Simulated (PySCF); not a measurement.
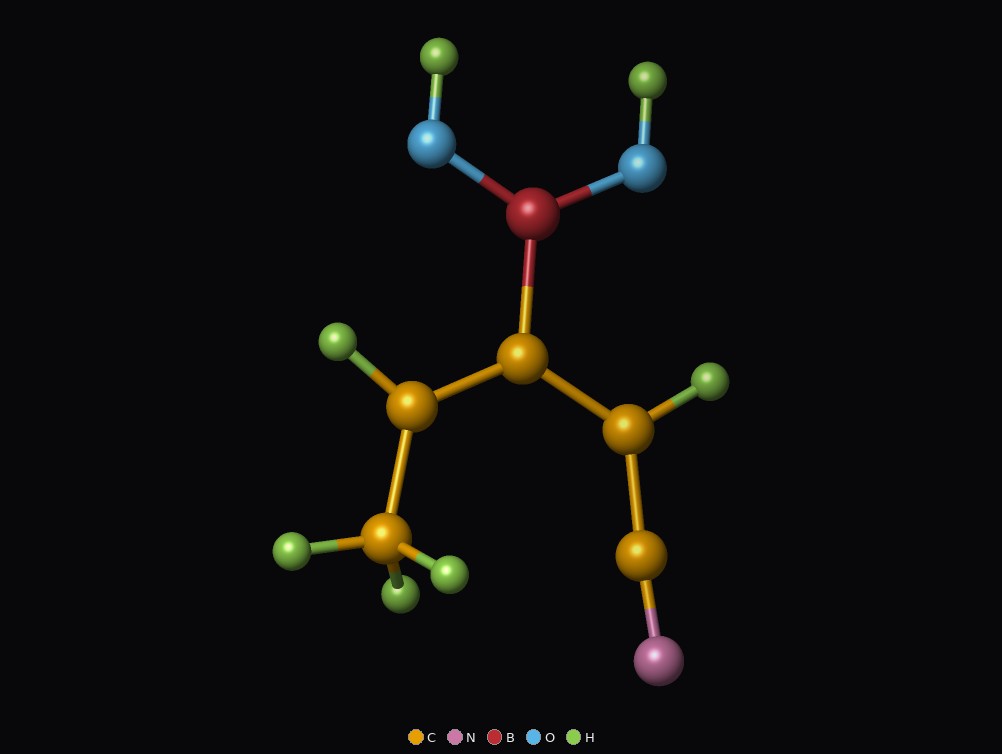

State: neutral, doublet. Computed geometry: GFN2-xTB optimisation. No frequency run is at hand to confirm it as a minimum. Method: UKS B3LYP, pcH-1 on B C H N O, non-relativistic (PySCF 2.14.0).

What does the calculation give?

The species is C5H7BNO2 (`C[CH]/C(=C\C#N)B(O)O`).
- ⟨S²⟩ of the determinant: 0.780
- isotropic g value: 2.00285

The geometry is semi-empirical. Around B such bond lengths and angles can be off by a tenth of an ångström or more and by several degrees, and values that hang on the shape move with them.

Run time: the PySCF run behind this (16 atoms in its input) took 91 s of wall time on one thread of Arm Neoverse V1, with a peak memory of 0.98 GiB. The host was shared with other jobs.
